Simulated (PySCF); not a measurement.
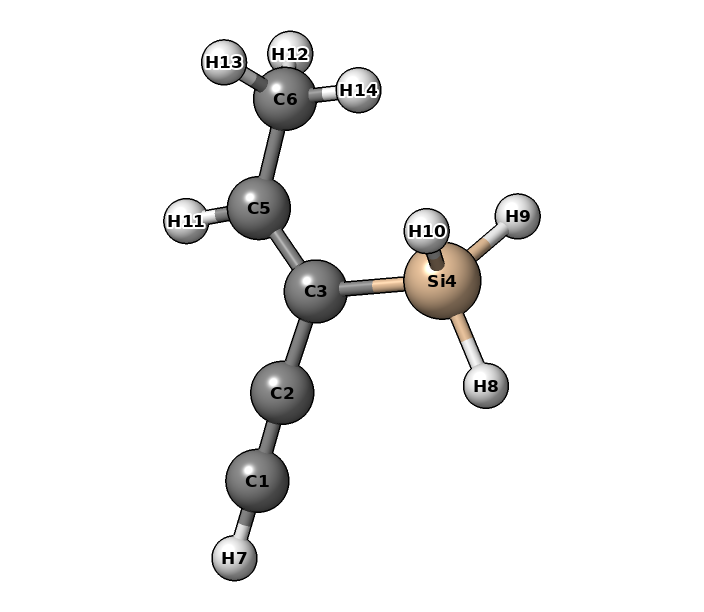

Every bond is drawn as one stick. The computed structure is the end point of a PBE0-D3(BJ)/def2-SVP optimisation. No frequency run is at hand to confirm it as a minimum. Level of theory: PBE0/def2-TZVP (PySCF 2.14.0).

Which bond has the highest Mayer bond order?

Answer. C1–C2, 2.63, at a length of 1.215 Å.

List the Mayer bond orders of C1–C2, C1–H7, C2–C3, C3–Si4, C3–C5, Si4–H8, Si4–H9, Si4–H10, C5–C6, C5–H11, C6–H12, C6–H13, C6–H14. Atoms whose distances differ by more than 0.02 Å in this geometry are listed apart.

| bond | Mayer order | length (Å) |
| --- | --- | --- |
| C1–C2 | 2.63 | 1.215 |
| C1–H7 | 0.98 | 1.074 |
| C2–C3 | 1.20 | 1.425 |
| C3–Si4 | 0.96 | 1.895 |
| C3–C5 | 1.78 | 1.352 |
| Si4–H8 | 0.96 | 1.490 |
| Si4–H9 | 0.94 | 1.496 |
| Si4–H10 | 0.94 | 1.496 |
| C5–C6 | 0.99 | 1.487 |
| C5–H11 | 0.94 | 1.098 |
| C6–H12 | 0.95 | 1.103 |
| C6–H13 | 0.95 | 1.103 |
| C6–H14 | 0.96 | 1.100 |

The PBE0/def2-TZVP NMR shielding run behind this (14 atoms in its input) took 39 s on one thread of Arm Neoverse V2, with a peak memory of 0.89 GiB. The host was shared, so the time is rough.
